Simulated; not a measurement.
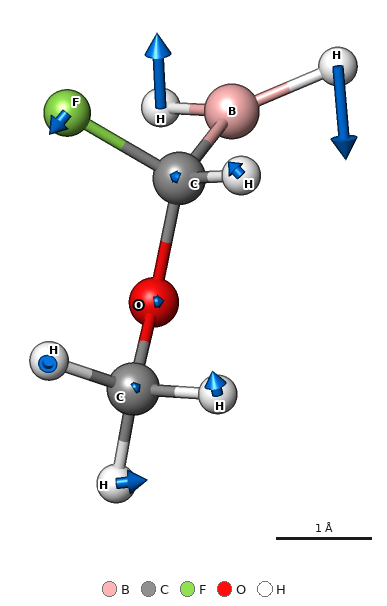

This is a relaxation of C$_{2}$H$_{6}$BFO. The starting structure is drawn; blue arrows show the displacements, magnified 2 times. The two geometries are superimposed by the best rigid fit.

A ball-and-stick model, seen from a free direction.

The start comes from PBE-D4/def2-SVP.

Theory: RKS PBE0-D4/def2-TZVP. Settings: force threshold 0.005 eV/Å; at most 150 steps.

### Atoms of which element are displaced furthest, and by how much?

Hydrogen: up to 0.51 Å, against 0.15 Å for fluorine.

### What did the optimiser do to the structure, and how much energy did it gain?

An H atom moves most after the best rigid fit: 0.51 Å. Largest moves by element: H 0.51 Å, F 0.15 Å, C 0.06 Å, O 0.06 Å, B 0.03 Å. Some distances before and after: C–F 1.416 → 1.394 Å, B–H 1.215 → 1.193 Å, C–H 1.114 → 1.096 Å, C–O 1.425 → 1.416 Å. Bond angles that change, for instance: B–C–F 107.0° → 112.6°, C–B–H 122.1° → 119.0°, C–B–H 116.9° → 119.5°. Among other motions, groups turn about B–C by about 30°. Over 16 accepted moves (17 points after the start) the energy falls by 0.060 eV. The largest force component goes from 0.51 to 0.002 eV/Å. The line search rejected the trial step at point 16 of the run, counted from 0.

Run time: the PBE0-D4/def2-TZVP relaxation behind this (11 atoms in its input) needed 32 s of wall time on 4 threads of Intel Xeon Platinum 8581C. Command: `dft run in.yaml --threads 4 --pin off --events-out ev --progress --plain --max-ram 10444MiB`. The host was shared with other jobs. The program was a development build.
